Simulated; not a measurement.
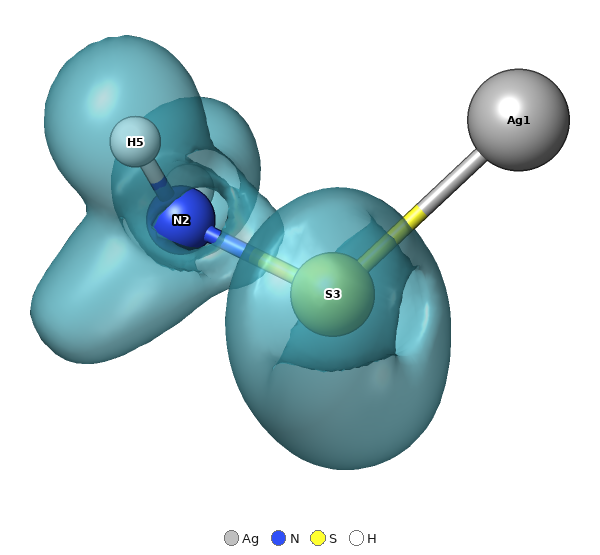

The picture shows: AgH2NS. Isosurface of the ELF at 0.75 (cyan), seen at a tilt. Only the valence region is drawn (cores and ρ < 0.01 e/Å³ removed).

Geometry: PBE0-D3(BJ)/def2-SVP; core potentials replace the inner electrons of Ag.

Method: isolated molecule in a Gaussian basis; Kohn-Sham density functional theory, functional PBE0.

Input

```
crystal:
  periodic: [false, false, false]
  atoms:
    - symbol: Ag
      position_ang: [1.098747, -1.024575, -0.000978]
    - symbol: N
      position_ang: [-1.593378, 0.965443, -0.159725]
    - symbol: S
      position_ang: [-1.011081, -0.308499, 0.800588]
    - symbol: H
      position_ang: [-1.807070, 0.715288, -1.120414]
    - symbol: H
      position_ang: [-1.048808, 1.821263, -0.113052]
basis:
  gaussian:
    orbitals: def2-TZVPD
hamiltonian:
  xc: {name: PBE0}
output: {forces: true, orbitals: {seedname: orbitals}}
```

Launched as:

```sh
dft run input.yaml --threads 1 --pin off --max-ram 2610MiB --events-out events.jsonl --progress --plain --runs-dir runs
```

Where are the electrons localised?

The ELF exceeds this value in one region wrapped around S (its valence shell) and one joined region spread over several atoms (H, N), in which their bonds and any lone pairs are merged.

Values along some short contacts:
S–N (1.70 Å): the ELF peaks at about 0.85 between the atoms (localised, covalent bonding). Ag–S (2.37 Å): the ELF peaks at about 0.85 in the valence shell of S, 0.9 Å from its nucleus, and is about 0.35 at the midpoint.

Time and hardware: the run behind this (5 atoms in its input) needed 18 s of wall time on one thread of AMD EPYC (Zen 3). The host was shared, so the time is rough. The program was a development build.
